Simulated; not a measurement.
System: Po with charge +36.75, configuration [Kr] 4d9.25 4f2 (4d: 5 up, 4.25 down, 4f: 2 up, 0 down). Computed with the in-house radial solver: scalar-relativistic Kohn-Sham, PBE, spin-polarised, spherical densities, finite nucleus.

```
Z 84
configuration [Kr] 4d5 4d4.25 4f2
relativity scalar-relativistic
functional pbe,pbe
spin polarised
nucleus finite rms 5.5628 fm
c 137.035999084
```

Wanted: the radial spin density.

The curve integrates to 2.75 unpaired electrons, held by 4d (+0.75) and 4f (+2). Its largest value, 9.08 electrons/bohr, lies near r = 0.32 bohr. Regions of the opposite sign are negligible.

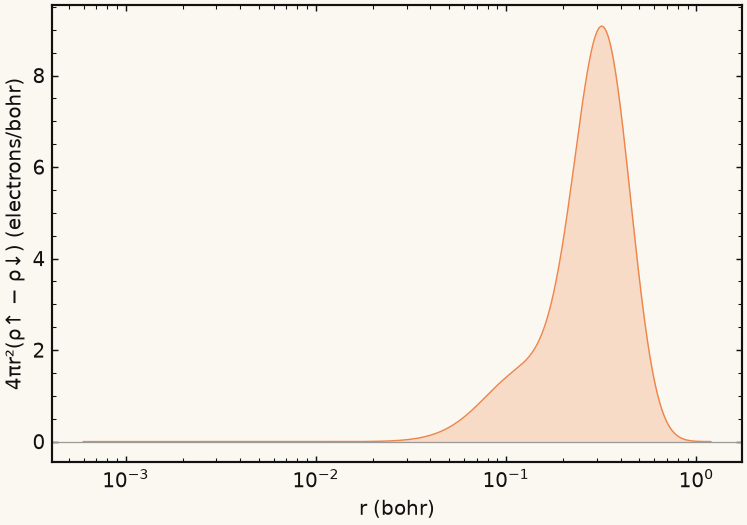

The run behind this took 0.21 s (wall time) on one thread (processor not recorded).
